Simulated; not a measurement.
# Run report: SiNH6SBr, molecular dynamics (part 1 of 2)

- system: SiNH6SBr
- method: RKS PBE0/def2-SVP

It belongs to a series of runs on one base structure; here: dynamics from the highest image of the converged band. Figures and captions count atoms from 1; the log counts them from 0 in places.

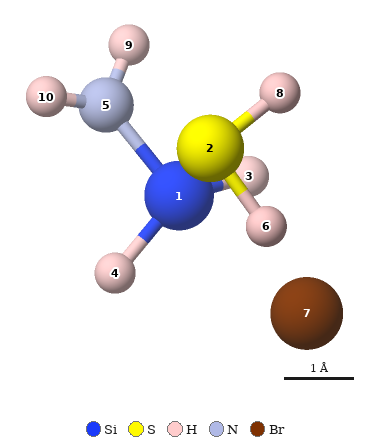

The starting structure (ball-and-stick view, seen at a tilt; atoms are numbered from 1 in the order of the input). Bond lengths as drawn: H–N 1.01 to 1.02 Å, H–S 1.35 to 1.40 Å, H–Si 1.48 Å and N–Si 1.73 Å.

**The input**
```yaml
crystal:
  periodic: [false, false, false]
  atoms:
    - { symbol: Si, position_ang: [-0.257243, -0.320121, -0.625376] }
    - { symbol: S, position_ang: [1.233734, 0.988883, 1.018806] }
    - { symbol: H, position_ang: [-1.639669, 0.14649, -0.892925] }
    - { symbol: H, position_ang: [0.757687, -0.952419, -1.49964] }
    - { symbol: "N", position_ang: [-0.617981, -1.576918, 0.506336] }
    - { symbol: H, position_ang: [1.344968, 1.858647, -0.076553] }
    - { symbol: Br, position_ang: [0.335211, 1.908705, -1.955349] }
    - { symbol: H, position_ang: [0.177592, 1.664076, 1.523885] }
    - { symbol: H, position_ang: [-1.433542, -1.535163, 1.107709] }
    - { symbol: H, position_ang: [0.099246, -2.182179, 0.893107] }
basis:
  gaussian: { orbitals: def2-SVP }
hamiltonian:
  xc: pbe0
md:
  timestep: 0.5
  n_steps: 97
  ensemble: nve
  temperature: 100.0
  initial_velocities: maxwell_boltzmann
  seed: 6857
```

Run as:
```bash
dft run input.yaml --threads 2 --pin off --max-ram 3072MiB --backend cpu --events-out ev --progress --plain --runs-dir out
```

**Log**
```
Engine: dft, aarch64-unknown-linux-gnu
Functional definition: PBE0
  parameter a = 0.25
  parameter kappa = 0.804
  parameter beta = 0.06672455060314922
  exchange = (1 - a)*pbe_x(kappa = kappa, mu = beta*pi^2/3) + a*exact_x
  correlation = pbe_c(beta = beta)
1167 factors; integrals over basis functions are off by at most 3.4e-4 eV
mean field evaluation 1: about -90309.7402 eV, gradient 5.0e1 eV
mean field evaluation 2: about -90296.5249 eV, gradient 8.5e1 eV
mean field evaluation 4: about -90315.0323 eV, gradient 3.2e0 eV
mean field evaluation 8: about -90315.0650 eV, gradient 6.2e-2 eV
mean field evaluation 16: about -90315.0650 eV, gradient 1.7e-5 eV
mean field -90315.06502161 eV, -3319.0174217943 hartree, gradient 1.7e-5 eV, S^2 0.000000; 0 other end points of the search recorded, 0 dependent functions left out
the calculation of the forces begins
reference -90315.06504790 eV, -3319.0174227606 hartree; 39, 39 occupied and 73, 73 virtual orbitals, 1167 factors
md step     0: t =     0.00 fs  T =   100.0 K  F+E_penalty+E_count = -90315.06502161 eV  E_kin = 0.103408 eV  conserved = -90314.96161361 eV  (27 SCF iters)
these checks for a lower state are left out or cut short: starts, cluster_reference, orbital_swaps, neighbouring_geometries, increment
1167 factors; integrals over basis functions are off by at most 3.3e-4 eV
mean field -90315.06357030 eV, -3319.0173684597 hartree, gradient 7.5e-6 eV, S^2 0.000000; 0 other end points of the search recorded, 0 dependent functions left out
the calculation of the forces begins
reference -90315.06359657 eV, -3319.0173694251 hartree; 39, 39 occupied and 73, 73 virtual orbitals, 1167 factors
md step     1: t =     0.50 fs  T =    98.6 K  F+E_penalty+E_count = -90315.06357030 eV  E_kin = 0.101975 eV  conserved = -90314.96159483 eV  (25 SCF iters)
[... from here on the SCF iterations and repeated set-up lines of each step are left out, up to the last step ...]
md step     2: t =     1.00 fs  T =    94.8 K  F+E_penalty+E_count = -90315.05960397 eV  E_kin = 0.098068 eV  conserved = -90314.96153584 eV  (24 SCF iters)
md step     3: t =     1.50 fs  T =    89.6 K  F+E_penalty+E_count = -90315.05406200 eV  E_kin = 0.092607 eV  conserved = -90314.96145463 eV  (24 SCF iters)
md step     4: t =     2.00 fs  T =    84.0 K  F+E_penalty+E_count = -90315.04822323 eV  E_kin = 0.086845 eV  conserved = -90314.96137828 eV  (23 SCF iters)
md step     5: t =     2.50 fs  T =    79.3 K  F+E_penalty+E_count = -90315.04328676 eV  E_kin = 0.081955 eV  conserved = -90314.96133183 eV  (24 SCF iters)
md step     6: t =     3.00 fs  T =    76.1 K  F+E_penalty+E_count = -90315.03998460 eV  E_kin = 0.078656 eV  conserved = -90314.96132817 eV  (23 SCF iters)
md step     7: t =     3.50 fs  T =    74.5 K  F+E_penalty+E_count = -90315.03838279 eV  E_kin = 0.077020 eV  conserved = -90314.96136322 eV  (23 SCF iters)
md step     8: t =     4.00 fs  T =    74.0 K  F+E_penalty+E_count = -90315.03794259 eV  E_kin = 0.076523 eV  conserved = -90314.96141925 eV  (24 SCF iters)
md step     9: t =     4.50 fs  T =    73.8 K  F+E_penalty+E_count = -90315.03779272 eV  E_kin = 0.076319 eV  conserved = -90314.96147365 eV  (23 SCF iters)
md step    10: t =     5.00 fs  T =    73.1 K  F+E_penalty+E_count = -90315.03707816 eV  E_kin = 0.075570 eV  conserved = -90314.96150848 eV  (24 SCF iters)
md step    11: t =     5.50 fs  T =    71.3 K  F+E_penalty+E_count = -90315.03524074 eV  E_kin = 0.073725 eV  conserved = -90314.96151590 eV  (24 SCF iters)
md step    12: t =     6.00 fs  T =    68.3 K  F+E_penalty+E_count = -90315.03214358 eV  E_kin = 0.070644 eV  conserved = -90314.96149930 eV  (23 SCF iters)
md step    13: t =     6.50 fs  T =    64.4 K  F+E_penalty+E_count = -90315.02802820 eV  E_kin = 0.066560 eV  conserved = -90314.96146832 eV  (24 SCF iters)
md step    14: t =     7.00 fs  T =    59.9 K  F+E_penalty+E_count = -90315.02336420 eV  E_kin = 0.061929 eV  conserved = -90314.96143476 eV  (24 SCF iters)
md step    15: t =     7.50 fs  T =    55.4 K  F+E_penalty+E_count = -90315.01866880 eV  E_kin = 0.057262 eV  conserved = -90314.96140726 eV  (24 SCF iters)
md step    16: t =     8.00 fs  T =    51.2 K  F+E_penalty+E_count = -90315.01437207 eV  E_kin = 0.052983 eV  conserved = -90314.96138900 eV  (23 SCF iters)
md step    17: t =     8.50 fs  T =    47.8 K  F+E_penalty+E_count = -90315.01076543 eV  E_kin = 0.049387 eV  conserved = -90314.96137799 eV  (23 SCF iters)
md step    18: t =     9.00 fs  T =    45.1 K  F+E_penalty+E_count = -90315.00802954 eV  E_kin = 0.046660 eV  conserved = -90314.96136971 eV  (23 SCF iters)
md step    19: t =     9.50 fs  T =    43.5 K  F+E_penalty+E_count = -90315.00629946 eV  E_kin = 0.044938 eV  conserved = -90314.96136151 eV  (24 SCF iters)
md step    20: t =    10.00 fs  T =    42.9 K  F+E_penalty+E_count = -90315.00570483 eV  E_kin = 0.044350 eV  conserved = -90314.96135514 eV  (24 SCF iters)
md step    21: t =    10.50 fs  T =    43.5 K  F+E_penalty+E_count = -90315.00633997 eV  E_kin = 0.044983 eV  conserved = -90314.96135727 eV  (24 SCF iters)
md step    22: t =    11.00 fs  T =    45.2 K  F+E_penalty+E_count = -90315.00816310 eV  E_kin = 0.046788 eV  conserved = -90314.96137537 eV  (26 SCF iters)
md step    23: t =    11.50 fs  T =    47.8 K  F+E_penalty+E_count = -90315.01088585 eV  E_kin = 0.049474 eV  conserved = -90314.96141160 eV  (23 SCF iters)
md step    24: t =    12.00 fs  T =    50.8 K  F+E_penalty+E_count = -90315.01394596 eV  E_kin = 0.052487 eV  conserved = -90314.96145847 eV  (23 SCF iters)
md step    25: t =    12.50 fs  T =    53.3 K  F+E_penalty+E_count = -90315.01662678 eV  E_kin = 0.055127 eV  conserved = -90314.96149972 eV  (23 SCF iters)
md step    26: t =    13.00 fs  T =    54.9 K  F+E_penalty+E_count = -90315.01830494 eV  E_kin = 0.056787 eV  conserved = -90314.96151812 eV  (23 SCF iters)
md step    27: t =    13.50 fs  T =    55.3 K  F+E_penalty+E_count = -90315.01871625 eV  E_kin = 0.057213 eV  conserved = -90314.96150315 eV  (23 SCF iters)
md step    28: t =    14.00 fs  T =    54.8 K  F+E_penalty+E_count = -90315.01810698 eV  E_kin = 0.056648 eV  conserved = -90314.96145878 eV  (23 SCF iters)
md step    29: t =    14.50 fs  T =    53.9 K  F+E_penalty+E_count = -90315.01717471 eV  E_kin = 0.055773 eV  conserved = -90314.96140152 eV  (23 SCF iters)
md step    30: t =    15.00 fs  T =    53.6 K  F+E_penalty+E_count = -90315.01681346 eV  E_kin = 0.055460 eV  conserved = -90314.96135395 eV  (24 SCF iters)
md step    31: t =    15.50 fs  T =    54.6 K  F+E_penalty+E_count = -90315.01776509 eV  E_kin = 0.056430 eV  conserved = -90314.96133516 eV  (23 SCF iters)
md step    32: t =    16.00 fs  T =    57.0 K  F+E_penalty+E_count = -90315.02032312 eV  E_kin = 0.058970 eV  conserved = -90314.96135321 eV  (23 SCF iters)
md step    33: t =    16.50 fs  T =    60.7 K  F+E_penalty+E_count = -90315.02420624 eV  E_kin = 0.062804 eV  conserved = -90314.96140211 eV  (23 SCF iters)
md step    34: t =    17.00 fs  T =    65.0 K  F+E_penalty+E_count = -90315.02864595 eV  E_kin = 0.067181 eV  conserved = -90314.96146512 eV  (24 SCF iters)
md step    35: t =    17.50 fs  T =    68.8 K  F+E_penalty+E_count = -90315.03264600 eV  E_kin = 0.071125 eV  conserved = -90314.96152120 eV  (24 SCF iters)
md step    36: t =    18.00 fs  T =    71.3 K  F+E_penalty+E_count = -90315.03531461 eV  E_kin = 0.073763 eV  conserved = -90314.96155153 eV  (23 SCF iters)
md step    37: t =    18.50 fs  T =    72.2 K  F+E_penalty+E_count = -90315.03615659 eV  E_kin = 0.074610 eV  conserved = -90314.96154697 eV  (24 SCF iters)
md step    38: t =    19.00 fs  T =    71.3 K  F+E_penalty+E_count = -90315.03522398 eV  E_kin = 0.073714 eV  conserved = -90314.96150988 eV  (24 SCF iters)
md step    39: t =    19.50 fs  T =    69.3 K  F+E_penalty+E_count = -90315.03307925 eV  E_kin = 0.071625 eV  conserved = -90314.96145409 eV  (24 SCF iters)
md step    40: t =    20.00 fs  T =    66.9 K  F+E_penalty+E_count = -90315.03058121 eV  E_kin = 0.069182 eV  conserved = -90314.96139967 eV  (23 SCF iters)
md step    41: t =    20.50 fs  T =    65.0 K  F+E_penalty+E_count = -90315.02857365 eV  E_kin = 0.067209 eV  conserved = -90314.96136486 eV  (23 SCF iters)
md step    42: t =    21.00 fs  T =    64.1 K  F+E_penalty+E_count = -90315.02759844 eV  E_kin = 0.066239 eV  conserved = -90314.96135948 eV  (24 SCF iters)
md step    43: t =    21.50 fs  T =    64.2 K  F+E_penalty+E_count = -90315.02774138 eV  E_kin = 0.066360 eV  conserved = -90314.96138159 eV  (24 SCF iters)
md step    44: t =    22.00 fs  T =    65.0 K  F+E_penalty+E_count = -90315.02865842 eV  E_kin = 0.067238 eV  conserved = -90314.96142013 eV  (23 SCF iters)
md step    45: t =    22.50 fs  T =    66.0 K  F+E_penalty+E_count = -90315.02974583 eV  E_kin = 0.068285 eV  conserved = -90314.96146068 eV  (27 SCF iters)
md step    46: t =    23.00 fs  T =    66.6 K  F+E_penalty+E_count = -90315.03036500 eV  E_kin = 0.068874 eV  conserved = -90314.96149142 eV  (23 SCF iters)
md step    47: t =    23.50 fs  T =    66.3 K  F+E_penalty+E_count = -90315.03003230 eV  E_kin = 0.068527 eV  conserved = -90314.96150568 eV  (24 SCF iters)
md step    48: t =    24.00 fs  T =    64.8 K  F+E_penalty+E_count = -90315.02852582 eV  E_kin = 0.067023 eV  conserved = -90314.96150260 eV  (23 SCF iters)
md step    49: t =    24.50 fs  T =    62.3 K  F+E_penalty+E_count = -90315.02590402 eV  E_kin = 0.064419 eV  conserved = -90314.96148473 eV  (24 SCF iters)
md step    50: t =    25.00 fs  T =    59.0 K  F+E_penalty+E_count = -90315.02246297 eV  E_kin = 0.061006 eV  conserved = -90314.96145679 eV  (24 SCF iters)
md step    51: t =    25.50 fs  T =    55.3 K  F+E_penalty+E_count = -90315.01865810 eV  E_kin = 0.057233 eV  conserved = -90314.96142489 eV  (23 SCF iters)
md step    52: t =    26.00 fs  T =    51.8 K  F+E_penalty+E_count = -90315.01500760 eV  E_kin = 0.053613 eV  conserved = -90314.96139491 eV  (22 SCF iters)
md step    53: t =    26.50 fs  T =    49.0 K  F+E_penalty+E_count = -90315.01199235 eV  E_kin = 0.050619 eV  conserved = -90314.96137308 eV  (24 SCF iters)
md step    54: t =    27.00 fs  T =    47.0 K  F+E_penalty+E_count = -90315.00996172 eV  E_kin = 0.048598 eV  conserved = -90314.96136348 eV  (23 SCF iters)
md step    55: t =    27.50 fs  T =    46.1 K  F+E_penalty+E_count = -90315.00906987 eV  E_kin = 0.047702 eV  conserved = -90314.96136740 eV  (24 SCF iters)
md step    56: t =    28.00 fs  T =    46.3 K  F+E_penalty+E_count = -90315.00925881 eV  E_kin = 0.047876 eV  conserved = -90314.96138265 eV  (24 SCF iters)
md step    57: t =    28.50 fs  T =    47.3 K  F+E_penalty+E_count = -90315.01029144 eV  E_kin = 0.048886 eV  conserved = -90314.96140506 eV  (24 SCF iters)
md step    58: t =    29.00 fs  T =    48.7 K  F+E_penalty+E_count = -90315.01181402 eV  E_kin = 0.050384 eV  conserved = -90314.96143037 eV  (23 SCF iters)
md step    59: t =    29.50 fs  T =    50.3 K  F+E_penalty+E_count = -90315.01342129 eV  E_kin = 0.051966 eV  conserved = -90314.96145500 eV  (24 SCF iters)
md step    60: t =    30.00 fs  T =    51.5 K  F+E_penalty+E_count = -90315.01471319 eV  E_kin = 0.053238 eV  conserved = -90314.96147520 eV  (24 SCF iters)
md step    61: t =    30.50 fs  T =    52.1 K  F+E_penalty+E_count = -90315.01535471 eV  E_kin = 0.053868 eV  conserved = -90314.96148676 eV  (23 SCF iters)
md step    62: t =    31.00 fs  T =    51.9 K  F+E_penalty+E_count = -90315.01514977 eV  E_kin = 0.053665 eV  conserved = -90314.96148445 eV  (24 SCF iters)
md step    63: t =    31.50 fs  T =    50.9 K  F+E_penalty+E_count = -90315.01412350 eV  E_kin = 0.052659 eV  conserved = -90314.96146498 eV  (23 SCF iters)
md step    64: t =    32.00 fs  T =    49.5 K  F+E_penalty+E_count = -90315.01257399 eV  E_kin = 0.051144 eV  conserved = -90314.96142958 eV  (24 SCF iters)
md step    65: t =    32.50 fs  T =    48.0 K  F+E_penalty+E_count = -90315.01105247 eV  E_kin = 0.049667 eV  conserved = -90314.96138524 eV  (24 SCF iters)
md step    66: t =    33.00 fs  T =    47.3 K  F+E_penalty+E_count = -90315.01025321 eV  E_kin = 0.048910 eV  conserved = -90314.96134344 eV  (24 SCF iters)
md step    67: t =    33.50 fs  T =    47.9 K  F+E_penalty+E_count = -90315.01083192 eV  E_kin = 0.049515 eV  conserved = -90314.96131700 eV  (24 SCF iters)
md step    68: t =    34.00 fs  T =    50.2 K  F+E_penalty+E_count = -90315.01320298 eV  E_kin = 0.051887 eV  conserved = -90314.96131612 eV  (27 SCF iters)
md step    69: t =    34.50 fs  T =    54.2 K  F+E_penalty+E_count = -90315.01737849 eV  E_kin = 0.056034 eV  conserved = -90314.96134483 eV  (24 SCF iters)
md step    70: t =    35.00 fs  T =    59.5 K  F+E_penalty+E_count = -90315.02290523 eV  E_kin = 0.061506 eV  conserved = -90314.96139901 eV  (24 SCF iters)
md step    71: t =    35.50 fs  T =    65.2 K  F+E_penalty+E_count = -90315.02893241 eV  E_kin = 0.067466 eV  conserved = -90314.96146630 eV  (23 SCF iters)
md step    72: t =    36.00 fs  T =    70.5 K  F+E_penalty+E_count = -90315.03440954 eV  E_kin = 0.072881 eV  conserved = -90314.96152837 eV  (23 SCF iters)
md step    73: t =    36.50 fs  T =    74.3 K  F+E_penalty+E_count = -90315.03837428 eV  E_kin = 0.076808 eV  conserved = -90314.96156602 eV  (24 SCF iters)
md step    74: t =    37.00 fs  T =    76.1 K  F+E_penalty+E_count = -90315.04025160 eV  E_kin = 0.078686 eV  conserved = -90314.96156589 eV  (24 SCF iters)
md step    75: t =    37.50 fs  T =    75.9 K  F+E_penalty+E_count = -90315.04006195 eV  E_kin = 0.078536 eV  conserved = -90314.96152579 eV  (24 SCF iters)
md step    76: t =    38.00 fs  T =    74.5 K  F+E_penalty+E_count = -90315.03844991 eV  E_kin = 0.076993 eV  conserved = -90314.96145704 eV  (23 SCF iters)
md step    77: t =    38.50 fs  T =    72.6 K  F+E_penalty+E_count = -90315.03649753 eV  E_kin = 0.075115 eV  conserved = -90314.96138268 eV  (23 SCF iters)
md step    78: t =    39.00 fs  T =    71.6 K  F+E_penalty+E_count = -90315.03536748 eV  E_kin = 0.074039 eV  conserved = -90314.96132827 eV  (24 SCF iters)
md step    79: t =    39.50 fs  T =    72.1 K  F+E_penalty+E_count = -90315.03590667 eV  E_kin = 0.074594 eV  conserved = -90314.96131237 eV  (24 SCF iters)
md step    80: t =    40.00 fs  T =    74.5 K  F+E_penalty+E_count = -90315.03836253 eV  E_kin = 0.077024 eV  conserved = -90314.96133884 eV  (24 SCF iters)
md step    81: t =    40.50 fs  T =    78.3 K  F+E_penalty+E_count = -90315.04232343 eV  E_kin = 0.080927 eV  conserved = -90314.96139644 eV  (23 SCF iters)
md step    82: t =    41.00 fs  T =    82.6 K  F+E_penalty+E_count = -90315.04689363 eV  E_kin = 0.085430 eV  conserved = -90314.96146406 eV  (23 SCF iters)
md step    83: t =    41.50 fs  T =    86.5 K  F+E_penalty+E_count = -90315.05101851 eV  E_kin = 0.089499 eV  conserved = -90314.96151988 eV  (23 SCF iters)
md step    84: t =    42.00 fs  T =    89.2 K  F+E_penalty+E_count = -90315.05382290 eV  E_kin = 0.092274 eV  conserved = -90314.96154876 eV  (24 SCF iters)
md step    85: t =    42.50 fs  T =    90.2 K  F+E_penalty+E_count = -90315.05484418 eV  E_kin = 0.093297 eV  conserved = -90314.96154720 eV  (23 SCF iters)
md step    86: t =    43.00 fs  T =    89.5 K  F+E_penalty+E_count = -90315.05409621 eV  E_kin = 0.092575 eV  conserved = -90314.96152093 eV  (23 SCF iters)
md step    87: t =    43.50 fs  T =    87.5 K  F+E_penalty+E_count = -90315.05198104 eV  E_kin = 0.090499 eV  conserved = -90314.96148168 eV  (23 SCF iters)
md step    88: t =    44.00 fs  T =    84.8 K  F+E_penalty+E_count = -90315.04910837 eV  E_kin = 0.087667 eV  conserved = -90314.96144174 eV  (24 SCF iters)
md step    89: t =    44.50 fs  T =    81.9 K  F+E_penalty+E_count = -90315.04610374 eV  E_kin = 0.084694 eV  conserved = -90314.96140986 eV  (24 SCF iters)
md step    90: t =    45.00 fs  T =    79.4 K  F+E_penalty+E_count = -90315.04347070 eV  E_kin = 0.082081 eV  conserved = -90314.96138948 eV  (24 SCF iters)
md step    91: t =    45.50 fs  T =    77.5 K  F+E_penalty+E_count = -90315.04153541 eV  E_kin = 0.080156 eV  conserved = -90314.96137911 eV  (28 SCF iters)
md step    92: t =    46.00 fs  T =    76.5 K  F+E_penalty+E_count = -90315.04046404 eV  E_kin = 0.079088 eV  conserved = -90314.96137563 eV  (24 SCF iters)
md step    93: t =    46.50 fs  T =    76.3 K  F+E_penalty+E_count = -90315.04030909 eV  E_kin = 0.078932 eV  conserved = -90314.96137720 eV  (23 SCF iters)
md step    94: t =    47.00 fs  T =    77.0 K  F+E_penalty+E_count = -90315.04103710 eV  E_kin = 0.079652 eV  conserved = -90314.96138509 eV  (23 SCF iters)
md step    95: t =    47.50 fs  T =    78.4 K  F+E_penalty+E_count = -90315.04251133 eV  E_kin = 0.081109 eV  conserved = -90314.96140246 eV  (23 SCF iters)
md step    96: t =    48.00 fs  T =    80.3 K  F+E_penalty+E_count = -90315.04444765 eV  E_kin = 0.083017 eV  conserved = -90314.96143101 eV  (23 SCF iters)
these checks for a lower state are left out or cut short: starts, cluster_reference, orbital_swaps, neighbouring_geometries, increment
1167 factors; integrals over basis functions are off by at most 3.6e-4 eV
mean field -90315.04639680 eV, -3319.0167373453 hartree, gradient 2.1e-5 eV, S^2 0.000000; 0 other end points of the search recorded, 0 dependent functions left out
the calculation of the forces begins
reference -90315.04642333 eV, -3319.0167383203 hartree; 39, 39 occupied and 73, 73 virtual orbitals, 1167 factors
1167 factors; integrals over basis functions are off by at most 3.6e-4 eV
mean field evaluation 672: about -90309.6948 eV, gradient 5.1e1 eV
mean field -90315.04639680 eV, -3319.0167373453 hartree, gradient 2.1e-5 eV, S^2 0.000000; 1 other end points of the search recorded, 0 dependent functions left out
the calculation of the forces begins
reference -90315.04642333 eV, -3319.0167383203 hartree; 39, 39 occupied and 73, 73 virtual orbitals, 1167 factors
md step    97: t =    48.50 fs  T =    82.1 K  F+E_penalty+E_count = -90315.04639680 eV  E_kin = 0.084930 eV  conserved = -90314.96146635 eV  (27 SCF iters)
```

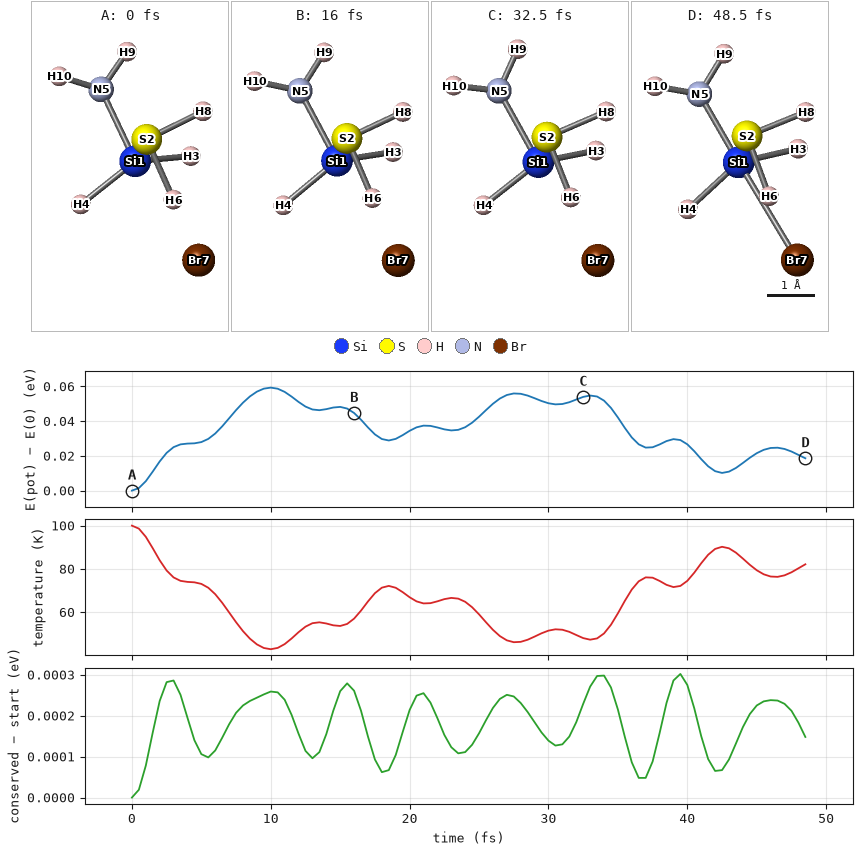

Frames of the molecular dynamics (ball-and-stick, seen at a tilt) above the curves, on which the letters mark them. The trajectory kept here has 98 frames over 48.5 fs. The temperature starts at 100 K, ranges from 43 to 100 K and averages 66 K over the second half. The potential energy ends 0.019 eV above its first value. The conserved quantity stays within 0.0003 eV. After an unweighted best fit of the last frame on the first, the root-mean-square displacement is 0.17 Å.

Run time: the PBE0/def2-SVP dynamics run behind this (10 atoms in its input) took 5.2 min on 2 threads of Arm Neoverse V2, with a peak memory of 0.27 GiB. The host was shared, so the time is rough. The program was a development build.
